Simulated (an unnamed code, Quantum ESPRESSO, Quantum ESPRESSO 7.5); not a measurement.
# Thickness dependence of 1T-CaF2

What does each added layer of 1T-CaF2 bring in screening, and what does it do to the gap?

Calculated with Quantum ESPRESSO 7.5; plane-wave DFT, LDA, GBRV ultrasoft pseudopotentials (geometry by the unnamed code with PAW datasets; geometry under PBE and PBE-D3(BJ)).

### 1. The starting structure

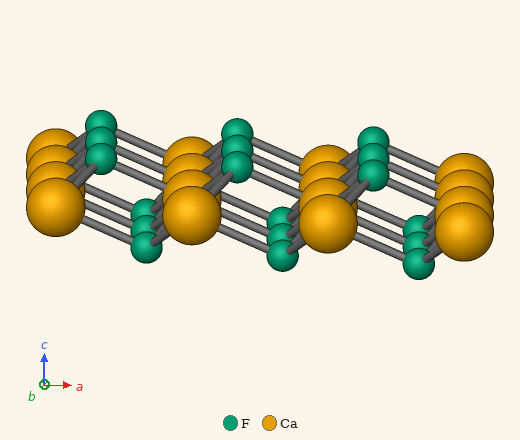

Start, viewed nearly edge on; fluorine teal, calcium orange. 3×3×1 cells are drawn. Some periodic images of atoms are drawn too.

The cell holds 3 atoms: 2 F and 1 Ca. Its edges and angles: a = 3.580 Å, b = 3.580 Å, c = 18.838 Å, α = 90.0°, β = 90.0°, γ = 120.0°. It derives from CaF2. Vacuum lies along c.

This sheet is a model structure: its symmetry is held, and its stability is not tested here.

### 2. Relaxation with the unnamed code, 1 layer

The geometry comes first, from a plane-wave PAW code, so that the later runs on this slab share one structure.

input.yaml

```yaml
crystal:
  lattice:
    - [3.58, 0.0, 0.0]
    - [-1.79, 3.1003709455, 0.0]
    - [0.0, 0.0, 18.8379452295]
  atoms:
    - { symbol: F, position: [0.6666666667, 0.3333333333, 0.4512169399] }
    - { symbol: Ca, position: [0.0, 0.0, 0.5] }
    - { symbol: F, position: [0.3333333333, 0.6666666667, 0.5487830601] }
kpoints:
  mp_grid: { grid: [12, 12, 1] }
hamiltonian:
  xc: pbe
scf:
  occupations: { method: fermi_dirac, width: 0.05 }
  convergence: { dr2_threshold: 1.0e-08 }
efield:
  axis: 3
  dipole_correction: true
  ramp_position: 0.97
  ramp_width: 0.04
relax:
  f_tol: 0.01
  cell: { fix: [c, alpha, beta] }
output:
  write_potential: true
  write_density: true
  volumetric_format: npy
```

Started as:

```console
$ dft run input.yaml --threads 4 --pin off --max-ram 8192MiB --backend cpu --events-out ev --progress --plain --runs-dir out
```

Numbers of over 12 decimals in the logs are rounded to 6 here.

What it wrote:

```text
Warning: relax.cell: scf.convergence.dr2_threshold = 1e-8 eV is looser than the 3e-10 eV advised for a relaxation that steers and ends on the stress (1e-10 eV for each atom of the cell: 3). What an SCF threshold leaves in a stress goes as its square root, and in the free energy as the threshold itself, and one threshold admits the most on a small cell: [figures from the program's tests cut] Set scf.convergence.dr2_threshold to 3e-10 eV or tighter. The threshold is an SCF's pass mark: one that does not reach it within its budget of iterations ends unconverged, or closes short of it on a stop that the run arms, and scf.convergence.dr2_threshold's page says what that costs each kind of run
Engine: dft, aarch64-unknown-linux-gnu
Pseudopotentials: kind: paw
Pseudopotential: F, paw, valence charge 7, recommended cutoff 420 eV (normal), F.paw
Pseudopotential: Ca, paw, valence charge 10, recommended cutoff 420 eV (normal), Ca.paw
Functional definition: PBE
  parameter kappa = 0.804
  parameter beta = 0.066725
  exchange = pbe_x(kappa = kappa, mu = beta*pi^2/3)
  correlation = pbe_c(beta = beta)
Crystal: 3 atoms, lattice volume = 209.089 Å³
Basis set: ecut = 420 eV, 4041 PW (Γ), exchange–correlation on 48×48×256 points (8 copies of the dense FFT grid, shifted against one another)
Bands: 16, of which v1, the nominal top of the filled ones, is band 12 counted from 1 (11 counted from 0)
Symmetry: 6 space group operations
k-points: 19 of 144 (time reversal used)
Non-local potential: F, projectors of the file, l = 0: 2, l = 1: 2, l = 2: 1
Non-local potential: Ca, projectors of the file, l = 0: 3, l = 1: 2, l = 2: 2
PAW form: soft (Blöchl's): semilocal exchange-correlation on the pseudo side does not see the compensation charge
PAW one-centre angular grid: F, 110 points (default); XC on 64 Gauss nodes
PAW one-centre angular grid: Ca, 110 points (default); XC on 64 Gauss nodes
Initial density: superposition of atomic densities (neutral atoms: chi_scale 0, normalization atom), corrected by the library's trained network
Initial wavefunctions: pseudopotential atomic-orbital guess
Functional: x = pbe(κ = 0.804, μ = 0.219515), c = pbe(β = 0.066725)
SCF iter   1: F=—  HF=-3439.386438 eV  |F-HF|=—  |Δ(HF+E_count)|=         —  Δρ=7.26e-4  dr2=3.30e-3  ethr=1.77e-3  p=0.000 e·Å  D=3.53e-5 V/Å  ΔV_dip=-0.00 eV  dr2_dipole=8.79e-9  V_vac-E_F(+/−)=4.78/4.79 eV  ⟨swp⟩=10.1  Hψ=2353  notcnv=0
efield: sawtooth ramp at fractional position 0.9700 (set: `efield.ramp_position`, or a place that a band, a saddle search or an elastic batch's reference lends), width 0.0400; the density the first Hamiltonian is built on has a dipole p = 0.000 e·Å; the dipole correction subtracts the counter field D = 3.53e-5 V/Å, which shifts the + side's vacuum level by -0.00 eV against the − side's; the planar-averaged density in the ramp window peaks in size at 4.1e-6 e/Å³
preconditioner: auto → none  [insulator: Δε(μ)=7.152 eV  Ē_g=17.756 eV  σ=0.050 eV  W_gap=1.00  n_scr=10 (ndim 8)  ℏωp=12.0 eV  f_vac=0.767  D(μ)=0.00/eV (n_scr^D=0)  ε∞_Penn≈1.5]
SCF iter   2: F=—  HF=-3439.387067 eV  |F-HF|=—  |Δ(HF+E_count)|=   6.29e-4  Δρ=8.27e-4  dr2=1.21e-3  ethr=1.38e-5  p=-0.000 e·Å  D=-2.64e-5 V/Å  ΔV_dip=0.00 eV  dr2_dipole=3.24e-9  V_vac-E_F(+/−)=4.92/4.92 eV  ⟨swp⟩=2.2  Hψ=691  notcnv=0
SCF iter   3: F=—  HF=-3439.387100 eV  |F-HF|=—  |Δ(HF+E_count)|=   3.30e-5  Δρ=3.43e-4  dr2=2.02e-4  ethr=5.03e-6  p=0.000 e·Å  D=5.61e-6 V/Å  ΔV_dip=-0.00 eV  dr2_dipole=1.03e-10  V_vac-E_F(+/−)=4.99/4.99 eV  ⟨swp⟩=2.2  Hψ=532  notcnv=0
SCF iter   4: F=—  HF=-3439.387269 eV  |F-HF|=—  |Δ(HF+E_count)|=   1.68e-4  Δρ=1.52e-4  dr2=4.83e-5  ethr=8.44e-7  p=0.000 e·Å  D=9.34e-6 V/Å  ΔV_dip=-0.00 eV  dr2_dipole=1.92e-10  V_vac-E_F(+/−)=5.02/5.02 eV  ⟨swp⟩=2.2  Hψ=464  notcnv=0
SCF iter   5: F=—  HF=-3439.387321 eV  |F-HF|=—  |Δ(HF+E_count)|=   5.29e-5  Δρ=4.78e-5  dr2=4.16e-6  ethr=2.01e-7  p=0.000 e·Å  D=2.50e-7 V/Å  ΔV_dip=-0.00 eV  dr2_dipole=6.80e-12  V_vac-E_F(+/−)=5.05/5.05 eV  ⟨swp⟩=2.0  Hψ=474  notcnv=0
SCF iter   6: F=—  HF=-3439.387311 eV  |F-HF|=—  |Δ(HF+E_count)|=   1.04e-5  Δρ=4.49e-6  dr2=4.42e-8  ethr=1.73e-8  p=-0.000 e·Å  D=-8.03e-7 V/Å  ΔV_dip=0.00 eV  dr2_dipole=1.31e-11  V_vac-E_F(+/−)=5.06/5.06 eV  ⟨swp⟩=2.1  Hψ=549  notcnv=0
SCF iter   7: F=—  HF=-3439.387311 eV  |F-HF|=—  |Δ(HF+E_count)|=   3.20e-7  Δρ=4.20e-6  dr2=2.51e-8  ethr=4.17e-11  p=0.000 e·Å  D=3.49e-6 V/Å  ΔV_dip=-0.00 eV  dr2_dipole=1.67e-10  V_vac-E_F(+/−)=5.07/5.07 eV  ⟨swp⟩=9.6  Hψ=1991  notcnv=0
SCF iter   8: F=-3439.387311 eV  HF=-3439.387311 eV  |F-HF|=1.15e-9  |Δ(HF+E_count)|=   6.09e-9  Δρ=1.11e-6  dr2=1.30e-9  ethr=4.17e-11  p=-0.000 e·Å  D=-2.19e-6 V/Å  ΔV_dip=0.00 eV  dr2_dipole=1.16e-11  V_vac-E_F(+/−)=5.07/5.07 eV  ⟨swp⟩=6.2  Hψ=1871  notcnv=0
SCF 1 converged in 8 iterations: F = -3439.387311 eV  dr2 = 1.30e-9
  greatest PAW one-centre occupation: 0.995 electrons in one spin orbital (limit 2), on the Ca atom at site 1 (counted from 0), in its partial waves of l = 0
relax step   1: F+E_penalty+E_count = -3439.38731125 eV  Δ(F+E_penalty+E_count) = +0.000e0 eV  max|allowed force component| = 3.165e-1 eV/Å  Δτ_max = 0.0000 Å  P = +0.637 GPa  Ω = 209.089 Å³  fix = [c, alpha, beta]  reactions: c +0.442 GPa  (8 SCF iters, accepted)
Crystal: 3 atoms, lattice volume = 209.930 Å³
Initial density: handed on by an earlier stage of this run
Initial wavefunctions: those handed on with the density
iter 1 solved again at ethr=8.92e-5 eV; its pass at ethr=3.10e-3 eV (dr2=2.14e-2 eV) is discarded
SCF iter   1: F=—  HF=-3439.414561 eV  |F-HF|=—  |Δ(HF+E_count)|=         —  Δρ=2.32e-3  dr2=2.15e-2  ethr=8.92e-5  p=0.000 e·Å  D=2.45e-8 V/Å  ΔV_dip=-0.00 eV  dr2_dipole=1.24e-11  V_vac-E_F(+/−)=5.03/5.03 eV  ⟨swp⟩=1.1  Hψ=1965  notcnv=0
efield: sawtooth ramp at fractional position 0.9700 (set: `efield.ramp_position`, or a place that a band, a saddle search or an elastic batch's reference lends), width 0.0400; the density the first Hamiltonian is built on has a dipole p = 0.000 e·Å; the dipole correction subtracts the counter field D = 2.45e-8 V/Å, which shifts the + side's vacuum level by -0.00 eV against the − side's; the planar-averaged density in the ramp window peaks in size at 7.2e-7 e/Å³
preconditioner: auto → none  [insulator: Δε(μ)=7.055 eV  Ē_g=17.663 eV  σ=0.050 eV  W_gap=1.00  n_scr=10 (ndim 8)  ℏωp=12.0 eV  f_vac=0.763  D(μ)=0.00/eV (n_scr^D=0)  ε∞_Penn≈1.5]
[...]
SCF iter   5: F=—  HF=-3439.404513 eV  |F-HF|=—  |Δ(HF+E_count)|=   1.91e-5  Δρ=1.91e-6  dr2=2.87e-9  ethr=4.17e-11  p=0.000 e·Å  D=1.41e-7 V/Å  ΔV_dip=-0.00 eV  dr2_dipole=1.72e-13  V_vac-E_F(+/−)=5.18/5.18 eV  ⟨swp⟩=6.9  Hψ=2124  notcnv=0
SCF iter   6: F=-3439.404513 eV  HF=-3439.404513 eV  |F-HF|=3.84e-10  |Δ(HF+E_count)|=   5.52e-9  Δρ=5.62e-7  dr2=2.11e-10  ethr=1.20e-11  p=0.000 e·Å  D=5.11e-7 V/Å  ΔV_dip=-0.00 eV  dr2_dipole=2.16e-13  V_vac-E_F(+/−)=5.18/5.18 eV  ⟨swp⟩=5.0  Hψ=1713  notcnv=0
SCF 3 converged in 6 iterations: F = -3439.404513 eV  dr2 = 2.11e-10
relax step   3: F+E_penalty+E_count = -3439.40451308 eV  Δ(F+E_penalty+E_count) = -3.170e-4 eV  max|allowed force component| = 1.380e-3 eV/Å  Δτ_max = 0.0094 Å  P = +0.042 GPa  Ω = 211.426 Å³  energy of the carried Pulay correction = -1.634e-3 eV  fix = [c, alpha, beta]  reactions: c -0.017 GPa  (6 SCF iters, accepted)
[...]
relax step   4: F+E_penalty+E_count = -3439.40412897 eV  Δ(F+E_penalty+E_count) = +3.841e-4 eV  max|allowed force component| = 3.762e-4 eV/Å  Δτ_max = 0.0037 Å  P = -0.005 GPa  Ω = 212.252 Å³  energy of the carried Pulay correction = -2.207e-3 eV  fix = [c, alpha, beta]  reactions: c -0.018 GPa  (5 SCF iters, accepted)
Basis set: ecut = 420 eV, 4107 PW (Γ), exchange–correlation on 50×50×256 points (8 copies of the dense FFT grid, shifted against one another)
Initial wavefunctions: pseudopotential atomic-orbital guess (no wavefunctions were taken with the density)
iter 1 solved again at ethr=1.93e-6 eV; its pass at ethr=3.10e-3 eV (dr2=4.62e-4 eV) is discarded
SCF iter   1: F=—  HF=-3439.406440 eV  |F-HF|=—  |Δ(HF+E_count)|=         —  Δρ=7.73e-5  dr2=1.81e-6  ethr=1.93e-6  p=0.000 e·Å  D=6.02e-8 V/Å  ΔV_dip=-0.00 eV  dr2_dipole=1.19e-14  V_vac-E_F(+/−)=5.17/5.17 eV  ⟨swp⟩=3.4  Hψ=3159  notcnv=0
efield: sawtooth ramp at fractional position 0.9700 (set: `efield.ramp_position`, or a place that a band, a saddle search or an elastic batch's reference lends), width 0.0400; the density the first Hamiltonian is built on has a dipole p = 0.000 e·Å; the dipole correction subtracts the counter field D = 6.02e-8 V/Å, which shifts the + side's vacuum level by -0.00 eV against the − side's; the planar-averaged density in the ramp window peaks in size at 3.1e-7 e/Å³
eigensolver tolerance schedule: the retry pair's looser diagonalisation over-reported the residual by 254.48 of it (diagonalisation noise at 0.19 of the residual, at the tolerance the schedule requests for it); recorded, not acted on — ethr = c·dr2/N_el stays at c = 1.0e-1
preconditioner: auto → none  [insulator: Δε(μ)=7.088 eV  Ē_g=17.665 eV  σ=0.050 eV  W_gap=1.00  n_scr=10 (ndim 8)  ℏωp=12.0 eV  f_vac=0.763  D(μ)=0.00/eV (n_scr^D=0)  ε∞_Penn≈1.5]
SCF iter   2: F=—  HF=-3439.406498 eV  |F-HF|=—  |Δ(HF+E_count)|=   5.73e-5  Δρ=3.37e-5  dr2=7.24e-7  ethr=7.54e-9  p=0.000 e·Å  D=1.31e-7 V/Å  ΔV_dip=-0.00 eV  dr2_dipole=7.25e-15  V_vac-E_F(+/−)=5.17/5.17 eV  ⟨swp⟩=2.2  Hψ=529  notcnv=0
SCF iter   3: F=—  HF=-3439.406530 eV  |F-HF|=—  |Δ(HF+E_count)|=   3.26e-5  Δρ=1.94e-5  dr2=1.70e-7  ethr=3.02e-9  p=0.000 e·Å  D=7.28e-8 V/Å  ΔV_dip=-0.00 eV  dr2_dipole=4.97e-15  V_vac-E_F(+/−)=5.17/5.17 eV  ⟨swp⟩=2.0  Hψ=418  notcnv=0
SCF iter   4: F=-3439.406547 eV  HF=-3439.406547 eV  |F-HF|=5.13e-7  |Δ(HF+E_count)|=   1.66e-5  Δρ=1.53e-6  dr2=1.19e-9  ethr=4.17e-11  p=-0.000 e·Å  D=-1.48e-9 V/Å  ΔV_dip=0.00 eV  dr2_dipole=1.82e-14  V_vac-E_F(+/−)=5.17/5.17 eV  ⟨swp⟩=11.6  Hψ=2601  notcnv=0
SCF 5 converged in 4 iterations: F = -3439.406547 eV  dr2 = 1.19e-9
relax step   5: F+E_penalty+E_count = -3439.40654728 eV  Δ(F+E_penalty+E_count) = -2.418e-3 eV  max|allowed force component| = 4.857e-4 eV/Å  Δτ_max = 0.0000 Å  P = +0.020 GPa  Ω = 212.252 Å³  fix = [c, alpha, beta]  reactions: c +0.000 GPa  stress off target by 2.93e-2 GPa on what of the cell is left free  SCF on the basis re-selected at this cell (its energy is not comparable with the rows above)  (4 SCF iters)
basis re-selected at this cell: Δ(F+E_penalty+E_count) = -2.418e-3 eV, ΔP = +0.025 GPa vs the last step (what re-selecting the basis moved, of the pressure what is left beyond the Pulay correction that the steps carried, after the strain that the cell walked since its last selection, with what the two solves' SCF thresholds leave and, on support functions, any second-order correction that the steps lacked; it is no measure of the basis error at this ecutwfc). The dense FFT grid was sized anew with the basis: this SCF ran on 25×25×128 points, the steps before it on 24×24×128, so part of this shift can come from that change (see relax.cell in the input reference). [rest of the remark cut]
WARN: The output density's exchange-correlation potential varies sharply where the density is thin. Do not read a vacuum level from v_tot or v_xc, or from such a field of the output density. On a cell that repeats whose density bears no net charge and no dipole along the vacuum's axis use v_es (v_loc + v_h of the components); under efield.dipole_correction with no amplitude use v_es + v_field, which holds any externa [...]
SCF converged after 4 iterations
Free energy (F): -3439.406547 eV
Harris-Foulkes:  -3439.406547 eV  (|F-HF|=5.13e-7)
Internal energy: -3439.406547 eV  (E = F + TS)
E sigma→0 (E₀):  -3439.406547 eV
Fermi energy:    -2.875806 eV
Dipole field:    D = 0.000000 V/Å  (p = 0.000000 e·Å, saw-weighted, corrected)
Work function:   Φ+ = 5.1689 eV   Φ− = 5.1690 eV
Levels:          The Fermi level and band energies are counted from a zero that moves with the ramp; work functions are not
--- Per-component energies (eV) ---
  E_band       = -414.397141
  E_kinetic    = 692.765994
  E_local      = -12202.371985  (includes V_loc(G=0)·N_el)
  E_nonlocal   = 210.053581
  E_hartree    = 5729.824038
  E_xc         = -298.535689
  E_vxc        = -377.882353  (∫ρ·V_xc dr)
  E_paw        = -1259.383326  (= ΣΔE_a)
  E_vpaw       = -196.615363  (= ΣTr[D̂ρ^β])
  E_aug_tail   = 0.004116  (compensation charges beyond the density's cutoff)
  E_efield     = 0.000000  (sawtooth field / dipole correction)
  E_vefield    = -0.000001  (∫n·V_field dr)
  E_ewald      = 3688.236725
  E_smearing   = -0.000000  (= −TS)
  E_closure    = -0.000000  (closes the sum)
  Σ components = -3439.406547   (vs F -3439.406547, Δ=0.00e0)
--- Forces (eV/Å), atoms counted from 1 ---
  atom   1  F     -0.00000000    -0.00000000    -0.00048578
  atom   2  Ca     0.00000000    -0.00000000     0.00000242
  atom   3  F      0.00000000     0.00000000     0.00048320
  max |Σ_I F_I| component: 1.65e-7 eV/Å
--- Stress (GPa, compression-positive) ---
        0.029271       0.000000       0.000000
        0.000000       0.029271      -0.000000
        0.000000      -0.000000       0.000214
  P = ⅓ Tr σ = 0.0196 GPa (0.196 kbar)
--- Band table (eV; the first three rows and the last of 19) ---
  k-point 0: bands = [... 8 lower, -7.6536, -6.6921, -6.6829, -6.6829, 0.5759, 1.6217, 2.3734, 2.8761]
  k-point 1: bands = [... 8 lower, -7.6432, -6.7409, -6.7038, -6.6607, 0.7133, 1.6974, 2.4816, 2.7971]
  k-point 2: bands = [... 8 lower, -7.6320, -6.8632, -6.7626, -6.5916, 1.0872, 1.9097, 2.6754, 2.7994]
  k-point 18: bands = [... 8 lower, -7.5781, -6.8115, -6.7719, -6.7719, 2.4700, 2.7529, 2.7529, 4.2302]
--- Relaxed structure (4 steps of the walk, 4 accepted, 1 SCFs on fresh bases) ---
  F+E_penalty+E_count = -3439.40654728 eV   max|allowed force component| = 4.857e-4 eV/Å   (the final SCF, on the basis selected at the relaxed cell)
  cell:  # Å, volume = 212.2522 Å³
    - [3.606982, 1.9970726425107273e-18, 0]
    - [-1.803491, 3.123738, 0]
    - [0, 0, 18.8379452295]
  atoms:
    - { symbol: F, position: [0.666667, 0.333333, 0.449188] }
    - { symbol: Ca, position: [0, 0, 0.500000] }
    - { symbol: F, position: [0.333333, 0.666667, 0.550812] }
```

The job ended after 7 s (4 threads of Arm Neoverse V1, shared host; peak memory 0.46 GiB).

Step by step:

| step | energy less that of the first step (eV) | largest force component (eV/Å) | pressure (GPa) | volume (Å³) |
| --- | --- | --- | --- | --- |
| 1 | 0.0000 | 0.3165 | 0.64 | 209.09 |
| 2 | -0.0169 | 0.0201 | 0.11 | 209.93 |
| 3 | -0.0172 | 0.0014 | 0.04 | 211.43 |
| 4 | -0.0168 | 0.0004 | -0.01 | 212.25 |
| 5* | -0.0192 | 0.0005 | 0.02 | 212.25 |

Relaxation steps marked * repeat the geometry before them on a plane-wave basis chosen anew for their cell, so energy and pressure can jump there.

Forces are held to the 6 operations that the run works with; a distortion that breaks them can't arise in this run.

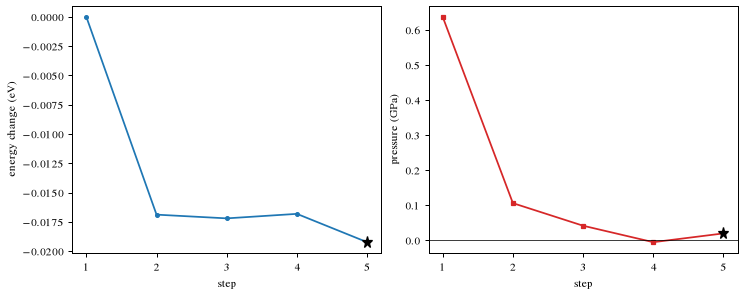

Energy and pressure along the relaxation. Stars mark steps on a basis chosen anew.

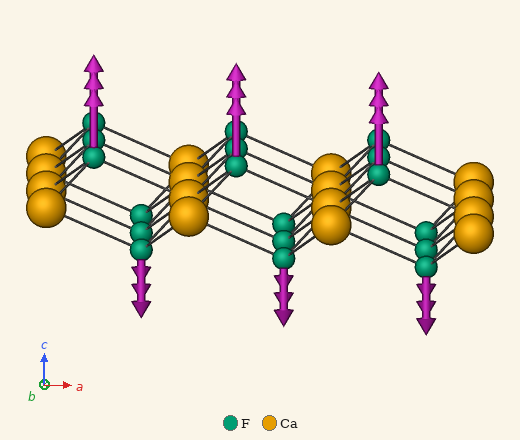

Displacements in the relaxation, exaggerated, measured against the changing cell; the longest in the cell stands for 0.04 Å. 3×3×1 cells are drawn. Some periodic images of atoms are drawn too.

```
cell as run  before  after  change
      a (Å)   3.580  3.607  +0.8 %
      b (Å)   3.580  3.607  +0.8 %
```

The atoms that moved most (Å, along periodic axes as changes of fractional coordinates times the final cell, across vacuum about the mean position):

```csv
atom,dx,dy,dz,length
F3,0.000,0.000,0.038,0.038
F1,0.000,0.000,-0.038,0.038
```

Final coordinates:

```xyz
3
Lattice="3.6070 0.0000 0.0000 -1.8035 3.1237 0.0000 0.0000 0.0000 18.8379" Properties=species:S:1:pos:R:3
F     1.8035    1.0412    8.4618
Ca    0.0000    0.0000    9.4190
F     0.0000    2.0825   10.3762
```

Read from the output:

```
free energy                                                      : -3439.4065 eV
Fermi energy                                                     : -2.876 eV
gap by band count                                                : 7.087 eV
symmetry operations                                              : 6
dipole along the normal                                          : 2.05e-7 e·Å
vacuum level at the upper face over a Fermi level inside the gap : 5.169 eV
vacuum level at the lower face over a Fermi level inside the gap : 5.169 eV
```

[end of part 1 of 7]

[Logs are printed without paths, hosts, clocks, repeated set-up lines and the standing remarks that a program may print on its own settings, such as how far it seeks lower states.]

[Hosts, paths, dates, database ids (printed as entryN), source tags and the programs' standing remarks are cut or masked in the printed files.]

[Maps of the electrostatic potential energy from the unnamed code leave out the sawtooth potential of an applied field or a dipole correction, so their vacuum need not be flat; planar profiles and work functions include it.]
